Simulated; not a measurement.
GaAlH$_{5}$O$_{2}$Cl: several calculations on one system

Part 1: Relaxation

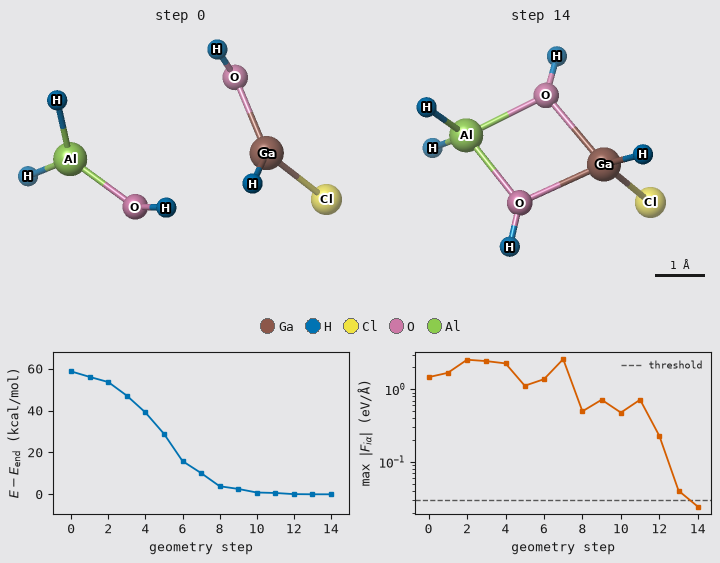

First and last geometry of a relaxation of GaAlH₅O₂Cl, with the history of the run. Style: ball-and-stick. Shown face on.

The run was meant to prepare an end point of a later path (reaction) calculation, from a guessed geometry; whether the relaxed structure still is that end point isn't judged here.

Level of theory: RHF/def2-SVP.

Input file:
```yaml
crystal:
  periodic: [false, false, false]
  atoms:
    - { symbol: Ga, position_ang: [0.108649, 0.307547, -0.086931] }
    - { symbol: H, position_ang: [-0.007187, 0.1623, 1.468085] }
    - { symbol: Cl, position_ang: [1.814718, 1.193593, -1.035803] }
    - { symbol: O, position_ang: [-1.170159, -0.230234, -1.182281] }
    - { symbol: H, position_ang: [-2.030913, -0.430063, -0.850238] }
    - { symbol: O, position_ang: [0.432618, -2.430766, 1.040028] }
    - { symbol: Al, position_ang: [-0.531145, -3.692237, 0.427793] }
    - { symbol: H, position_ang: [0.187001, -4.781933, -0.439498] }
    - { symbol: H, position_ang: [-2.077261, -3.673549, 0.7331] }
    - { symbol: H, position_ang: [0.238079, -1.690056, 1.632645] }
basis:
  gaussian: { orbitals: def2-SVP }
hamiltonian:
  xc: hf
relax:
  f_tol: 0.03
  max_steps: 50
```

Launched with:
```bash
dft run input.yaml --threads 2 --pin off --max-ram 3072MiB --backend cpu --events-out ev --progress --plain --runs-dir out
```

Q: Did the run converge, and what did it change?

A: It converged. O4 moves most after the best rigid fit: 1.14 Å. Largest moves by element: O 1.14 Å, H 1.12 Å, Al 0.90 Å, Cl 0.75 Å, Ga 0.65 Å. Near-neighbour distances that change, for instance: O4–Al7 3.871 → 1.864 Å, Ga1–Al7 4.083 → 2.941 Å, Ga1–O6 2.979 → 1.933 Å, Ga1–O4 1.768 → 1.934 Å. New bonds form, among them: Ga1–O6 (2.98 → 1.93 Å), O4–Al7 (3.87 → 1.86 Å). Bond angles that change, for instance: Ga1–O4–H5 120.4° → 127.4°, O6–Al7–H9 118.5° → 111.8°, H2–Ga1–O4 122.2° → 116.2°. Over 14 geometry steps the energy falls by 58.7 kcal/mol. The largest force component goes from 1.5 to 0.024 eV/Å. The run took 51 s on 2 threads of Arm Neoverse V1, with other jobs on the host, peak memory 0.3 GiB.

Limits of the set-up: Hartree-Fock leaves out electron correlation.

Part 2: Relaxation

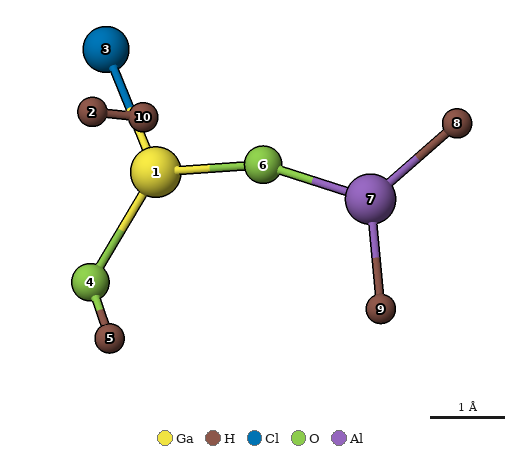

GaAlH$_{5}$O$_{2}$Cl, before the relaxation. The picture is a ball-and-stick view, seen at a tilt.

The run was meant to prepare an end point of a later path (reaction) calculation, from a guessed geometry; whether the relaxed structure still is that end point isn't judged here.

All numbers below come from an electronic-structure code, RHF/def2-SVP.

Input file:
```yaml
crystal:
  periodic: [false, false, false]
  atoms:
    - { symbol: Ga, position_ang: [0.08328, -0.439398, -0.550774] }
    - { symbol: H, position_ang: [0.157972, -0.245629, 2.213957] }
    - { symbol: Cl, position_ang: [1.923511, 0.549811, -0.981973] }
    - { symbol: O, position_ang: [-1.405037, 0.43326, -0.885186] }
    - { symbol: H, position_ang: [-2.243983, 0.036701, -0.706674] }
    - { symbol: O, position_ang: [0.06064, -2.112339, 0.034543] }
    - { symbol: Al, position_ang: [-0.438051, -3.720645, 0.192637] }
    - { symbol: H, position_ang: [0.628913, -4.877465, 0.313074] }
    - { symbol: H, position_ang: [-1.991381, -4.013563, 0.197499] }
    - { symbol: H, position_ang: [0.188536, -0.876132, 1.879797] }
basis:
  gaussian: { orbitals: def2-SVP }
hamiltonian:
  xc: hf
relax:
  f_tol: 0.03
  max_steps: 50
```

Launched with:
```bash
dft run input.yaml --threads 2 --pin off --max-ram 3072MiB --backend cpu --events-out ev --progress --plain --runs-dir out
```

Question: What does the optimiser find from here?

Answer: The energy falls by 0.209 eV in 30 accepted moves (37 points after the start). The largest force component goes from 1.3 to 0.027 eV/Å. The line search rejected the trial steps at points 3, 9, 15, 16, 21, 22, 26 of the run, counted from 0. The forces were under the threshold at step 23 (counted from 0), but the run went on from there. The atom that moves furthest after the best rigid fit is H9 (1.85 Å). Largest moves by element: H 1.85 Å, Cl 0.77 Å, O 0.65 Å, Al 0.42 Å, Ga 0.29 Å. Near-neighbour distances that change, for instance: H2–H10 0.714 → 0.747 Å, Ga1–O6 1.773 → 1.742 Å, Ga1–Cl3 2.133 → 2.138 Å. Among the angles between lasting bonds that change: Ga1–O6–Al7 158.8° → 172.2°.

Final geometry:

```xyz
10

Ga   -0.0843   -0.6404   -0.6705
H     0.0622    0.3821    2.2649
Cl    1.8028   -0.0329   -1.4713
O    -1.2827    0.6113   -0.3705
H    -2.1328    0.3713   -0.0379
O    -0.3972   -2.3272   -0.3677
Al   -0.4789   -3.9964   -0.1280
H     0.1327   -4.6083    1.1887
H    -1.1915   -4.8859   -1.2188
H     0.5341   -0.1390    2.5183
```

The end point in the same view:

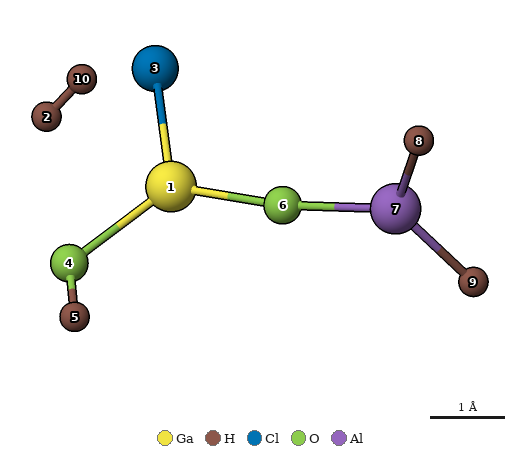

Limits of the set-up: the start holds two separate molecules, 2.2 Å apart at their closest, whose relative position is a soft coordinate and is computed without a dispersion correction; Hartree-Fock leaves out electron correlation.

Part 3: Path

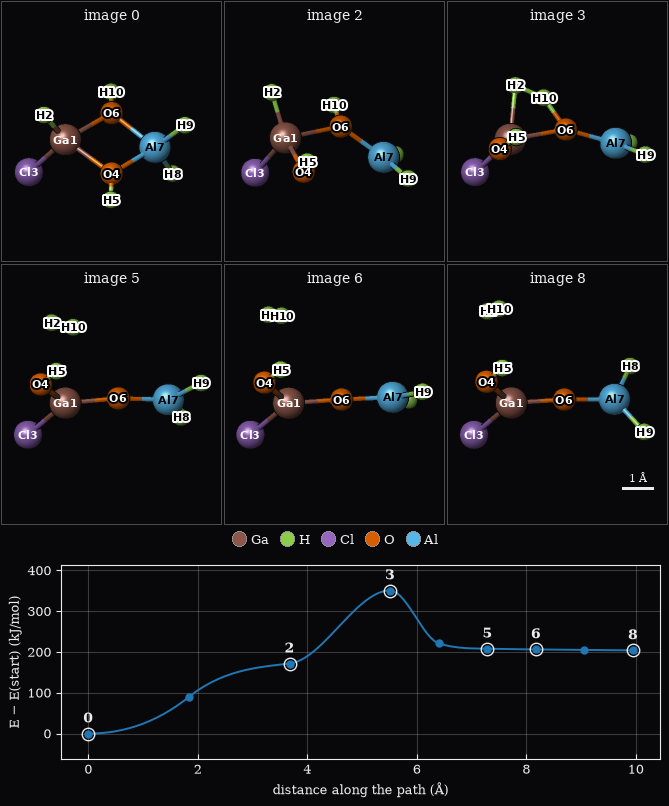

NEB run on GaAlH5O2Cl. Images are numbered from 0 (start) to 8 (end). Style: ball-and-stick. Shown at a tilt.

Theory: RHF/def2-SVP. Settings: 7 movable images; climbing image; force threshold 0.05 eV/Å; iteration limit 60; starting path through a guess of the saddle point.

Read off the barrier and say what moves.

Answer. The energy climbs by 350.7 kJ/mol to image 3 and then falls by 146.8 kJ/mol, so the end point sits at +203.9 kJ/mol. Breaking: Ga1–H2 (1.55 → 1.82 at the top → 3.11 Å), O4–Al7 (1.86 → 4.57 at the top → 4.68 Å), O6–H10 (0.94 → 1.27 at the top → 3.74 Å). Forming: H2–H10 (3.50 → 1.01 at the top → 0.75 Å). The band converged in 31 iterations. The largest component of the band force went from 45 to 0.043 eV/Å. The climbing image converged on the top of the path. Its vibrational analysis gives 2 imaginary modes over 30i cm⁻¹, so it isn't confirmed as a transition state.

Limits of the set-up: Hartree-Fock leaves out electron correlation.

The run took 9.1 min on 2 threads of Arm Neoverse V1, with other jobs on the host, peak memory 0.31 GiB.
